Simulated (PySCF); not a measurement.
# C5H9OSi (doublet): what the fields show

```yaml
atoms:
  - { symbol: C, position_ang: [1.9780, 0.0942, -0.4004] }
  - { symbol: C, position_ang: [0.8265, 0.8053, 0.3168] }
  - { symbol: C, position_ang: [0.0693, -0.1604, 1.1809] }
  - { symbol: C, position_ang: [-0.9671, -0.8872, 0.7832] }
  - { symbol: C, position_ang: [-1.5354, -0.8684, -0.5978] }
  - { symbol: Si, position_ang: [-1.4219, 0.9496, -1.1759] }
  - { symbol: O, position_ang: [0.0209, 1.4657, -0.6333] }
  - { symbol: H, position_ang: [1.5861, -0.7084, -1.0201] }
  - { symbol: H, position_ang: [2.6683, -0.3221, 0.3286] }
  - { symbol: H, position_ang: [2.5069, 0.8011, -1.0347] }
  - { symbol: H, position_ang: [1.2459, 1.6004, 0.9505] }
  - { symbol: H, position_ang: [0.4338, -0.2411, 2.1953] }
  - { symbol: H, position_ang: [-1.4634, -1.5276, 1.5023] }
  - { symbol: H, position_ang: [-2.5525, -1.2568, -0.5973] }
  - { symbol: H, position_ang: [-0.9465, -1.5230, -1.2444] }
  - { symbol: H, position_ang: [-2.4566, 1.7876, -0.5653] }
```

Geometry: GFN2-xTB.

Level of theory: PySCF, UKS B3LYP, pcH-1 on C H O Si, non-relativistic, mean-field spin-orbit, GIAO.

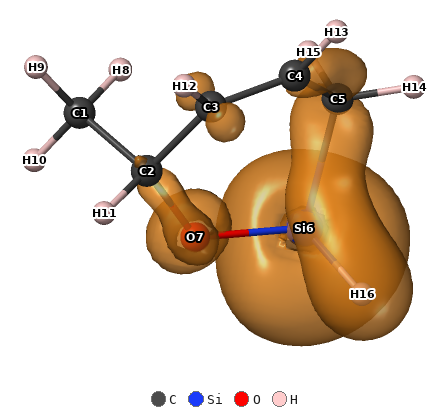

Figure 1. Isosurface of the spin density (α minus β) at +0.015 e/Å³ (orange), seen at a tilt.

Question: Describe the spin distribution.

Answer: The unpaired spin (1 electron) lies mostly on Si6 (about 0.7) and H16 (about 0.1), in electrons by Hirshfeld's partition.

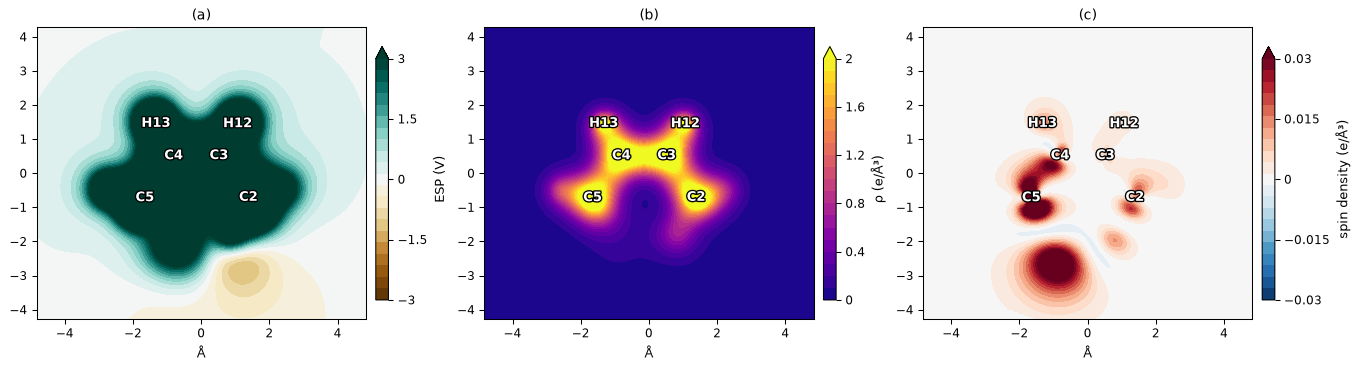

Figure 2. (a) electrostatic potential; (b) total electron density; (c) spin density (α minus β) on the plane of atoms C3, C4 and H13.

Question: Read the bonding off the picture.

Answer:
- Atoms in the plane: C and H.
- C–C (1.33 Å): the density is about 2.3 e/Å³ at the midpoint.
- C–H (1.08 Å): ρ is about 2 e/Å³ halfway.
- C–C (1.49 Å): ρ at the midpoint is about 1.7 e/Å³.
- In this plane, outside the dense part of the molecule, the potential is most negative (−1.3 V) near O7, which lies off the plane.

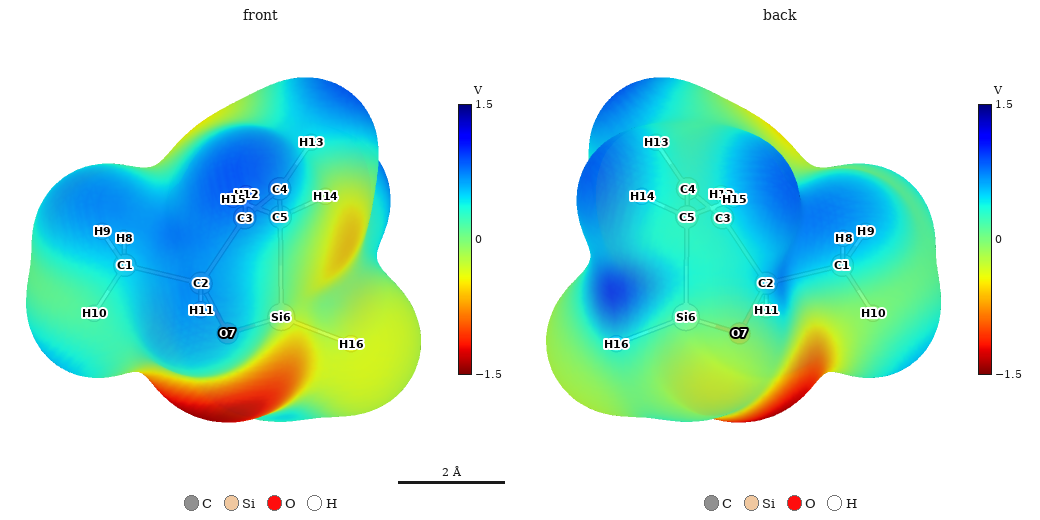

Figure 3. The electrostatic potential painted on the density surface at 0.002 e/bohr³, seen from the front and from behind; red is negative and blue positive.

Question: Where is the surface potential most negative and most positive?

Answer: The most negative region (about −1.4 V) lies over O7, the most positive (about +0.9 V) over Si6 and H12. O7 is a likely acceptor of a hydrogen bond.

The PySCF run behind this (16 atoms in its input) took 1.8 min (wall time) on one thread of AMD EPYC, with a peak memory of 1 GiB. The host was shared with other jobs, which can slow a run.
